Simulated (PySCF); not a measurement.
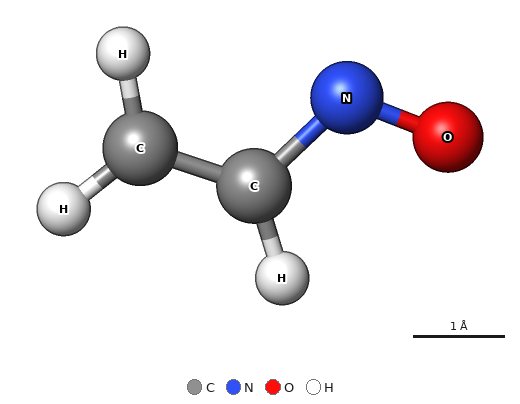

**Figure 1.** The structure as given in the input (ball-and-stick view, seen at a tilt).

# C2H3NO: single-point calculation

C2H3NO (Nitrosoethylene), SMILES C=CN=O, computed with PBE/def2-TZVPP, RKS (PySCF 2.14.0).

The geometry comes from this level: PBE0-D4/def2-TZVP.

The input (job.py):
```python
# Nitrosoethylene
from pyscf import gto, dft

system = gto.M(
    atom='''
C        0.081850       0.997050      -0.386810
C       -0.095350      -0.104120       0.334780
N        0.136670      -1.344100      -0.316900
O       -0.039770      -2.304690       0.387270
H       -0.071800       1.985550       0.026660
H        0.389990       0.909370      -1.422820
H       -0.401600      -0.139060       1.377820
''',
    verbose=3,
    charge=0,
    max_memory=1860,
    basis='def2-tzvpp',
    spin=0,
)

mf = dft.RKS(system, xc='pbe')
mf.conv_tol = 1e-10
mf.grids.level = 4
mf.kernel()
if not mf.converged:
    mf = mf.newton().run(mf.mo_coeff, mf.mo_occ)

etot = mf.e_tot
print('Final energy', etot)
```

Hardware: 1 thread of Arm Neoverse V1, 24 GiB of memory available, shared host.

Run as:
```bash
OMP_NUM_THREADS=1 python job.py
```

Log:
```
converged SCF energy = -207.730208862191
Final energy -207.73020886219132
```

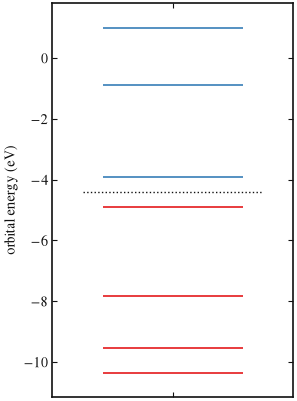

**Figure 2.** Orbital energies near the frontier; the dotted line parts filled from empty levels, and levels within 0.02 eV of each other stand side by side. Highest filled −4.92 eV, lowest empty −3.90 eV, 1.02 eV apart.

Summary:

```tsv
quantity	value
outcome	converged
total energy	−207.730209 hartree
basis functions	166
HOMO	−4.92 eV
LUMO	−3.90 eV
dipole moment	3.16 D
wall time	26 s
peak memory	1.3 GiB
```
